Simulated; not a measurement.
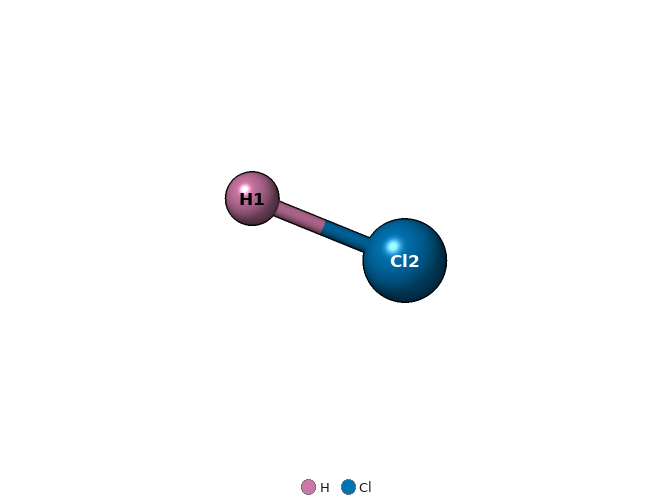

Harmonic vibrations computed with RKS PBE0-D4/def2-TZVP at a stationary point of the same level.

Minimum or transition state?

A minimum: no imaginary frequency, and the lowest mode lies at 2997 cm⁻¹.

How many vibrational modes are there, and where do they lie?

1 modes: 2997 cm⁻¹.

Cost: the PBE0-D4/def2-TZVP vibrational analysis behind this (2 atoms in its input) needed 0.9 s of wall time on 8 threads of Arm Neoverse V1. The host was shared with other jobs. The program was a development build.
